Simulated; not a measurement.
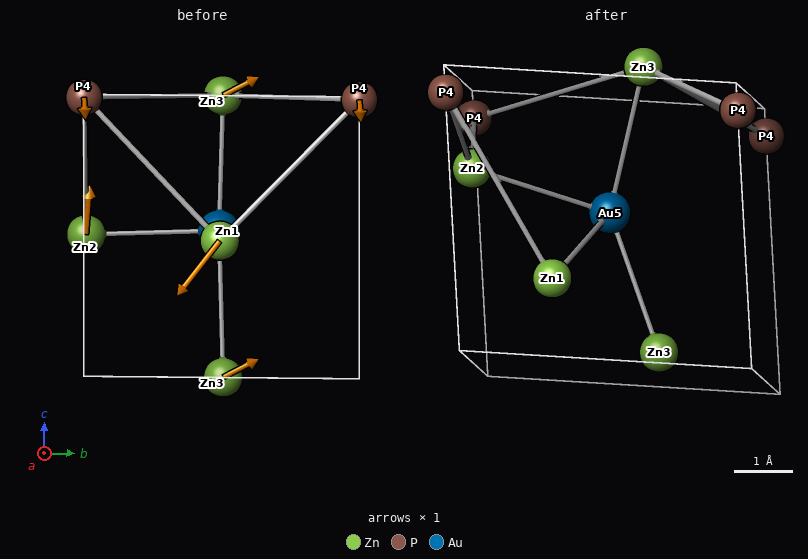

The structure of crystalline Zn$_{3}$PAu (built on the cubic perovskite type) (coarse preliminary run) before (left) and after (right) a relaxation, at one scale. The orange arrows give the displacements (the part carried along by the change of the cell is left out), at their true length.

A ball-and-stick model of the cell of the calculation, seen along the a axis.

Level of theory: DFT PBE, scalar-relativistic, plane waves, PAW. (plane-wave cutoff 420 eV; k-point mesh 6 × 6 × 6; occupations gaussian; smearing width 0.1 eV; no spin polarisation; cell and atoms relaxed; force threshold 0.015 eV/Å; at most 120 steps)

Describe what moved and what it gained.

Answer. The run was cut off at its time limit before the relaxation converged, so the last structure is only a point on the way. The energy falls by 507 meV per atom in 12 accepted moves (13 points after the start). Largest force component: 1.6 eV/Å at the start, 0.091 eV/Å at the end. Pressure: 1.09 GPa at the start and −0.29 GPa at the end. The line search rejected the trial step at point 11 of the run, counted from 0. Zn1 moves most relative to the cell: 1.26 Å along [0 −2 −3]. By element the largest moves are Zn 1.26 Å, P 0.44 Å, Au 0.30 Å. The volume changes by −10.4 %, with a 4.814 → 4.174 Å (−13.3 %), b 4.790 → 5.123 Å (+7.0 %), c 4.902 → 4.998 Å (+2.0 %), α 90.5° → 97.2°, β 89.6° → 77.9°, γ 91.0° → 103.5°. Among the contacts that change: Zn2–P4 3.492 → 4.911 Å, Zn2–P4 (another image) 3.405 → 2.367 Å, Zn1–P4 3.376 → 2.351 Å, Zn2–P4 (another image) 3.369 → 2.381 Å. Bond angles that change, for instance: Zn1–Au5–Zn1 171.7° → 106.4°, Au5–Zn1–Au5 171.7° → 106.4°, Zn1–Au5–Zn3 95.3° → 142.3°. The space group stays P1 (No. 1).

Limits of the set-up: without a dispersion correction the spacing of layers or molecules that only dispersion holds together is unreliable.

Time and hardware: the PBE cell relaxation behind this (5 atoms in its input) was stopped at its time limit after 20 min of wall time on one thread of Arm Neoverse V1, with a peak memory of 0.65 GiB. The command was `dft run input.yaml --threads 1 --pin off --max-ram 2560MiB --backend cpu --events-out ev --progress --plain --runs-dir out`. The host was shared with other jobs. The program was a development build.
